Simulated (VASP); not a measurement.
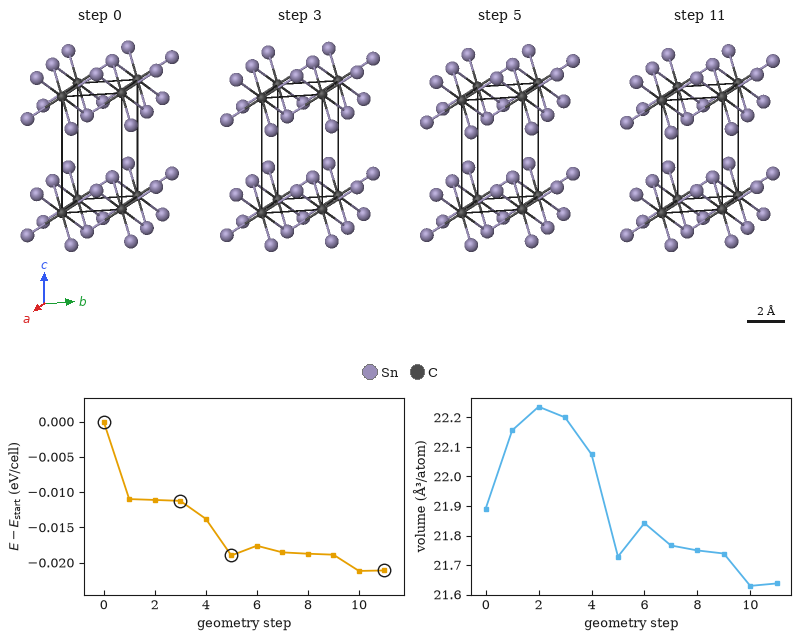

Frames of a relaxation of crystalline Sn₂C (a generated structure, set up in P-3m1), marked on the history of the run. A ball-and-stick model of the cell of the calculation, seen slightly off an axis.

The run lets cell and atoms move.

Computed with Kohn-Sham DFT of a periodic cell, PBE, VASP PAW PBE potentials, recommended in VASP 6.6.1.

Input file:
```
  PREC = Normal
  ENCUT = 520
  EDIFF = 1E-4
  ISMEAR = 0
  SIGMA = 0.15
  LREAL = False
  LASPH = True
  NELM = 60
  ALGO = Fast
  ISIF = 3
  LWAVE = False
  LCHARG = False
  GGA = PE
  IBRION = 2
  NSW = 24
  EDIFFG = -0.08
```

Launched with:
```bash
cat potpaw_PBE.64/Sn_d/POTCAR potpaw_PBE.64/C/POTCAR > POTCAR
mpirun -np 1 vasp_std > vasp.out
```

### Describe the path.

Over 11 geometry steps the energy falls by 21.1 meV per cell of the calculation. The largest force component goes from 0.0096 to 0.031 eV/Å. Pressure: 0.62 GPa at the start and 0.14 GPa at the end. The largest moves relative to the cell, 0.036 Å, are those of Sn atoms. C stays in place. Cell: a = b 3.400 → 3.436 Å (+1.0 %), c 6.560 → 6.350 Å (−3.2 %). Volume −1.2 %. Among the contacts that change: C–Sn 2.398 → 2.410 Å. The space group stays P-3m1 (No. 164). It ran on 1 thread of Intel(R) Xeon(R) Platinum 8259CL CPU @ 2.50GHz (Skylake/Cascade Lake), on a shared host. From step 0 to 3: volume +1.4 %, energy −11.2 meV per cell of the calculation. From step 3 to 5: Sn atoms move most (0.02 Å), volume −2.1 %, energy −7.7 meV per cell of the calculation. From step 5 to 11: volume −0.4 %, energy −2.1 meV per cell of the calculation.

Limits of the set-up: without a dispersion correction the spacing of layers or molecules that only dispersion holds together is unreliable.

Time and hardware: the PBE cell relaxation behind this (3 atoms in its input) took 75 s of wall time on one MPI rank of Intel Xeon Platinum 8259CL (Skylake/Cascade Lake). The machine was shared, so the time is rough.
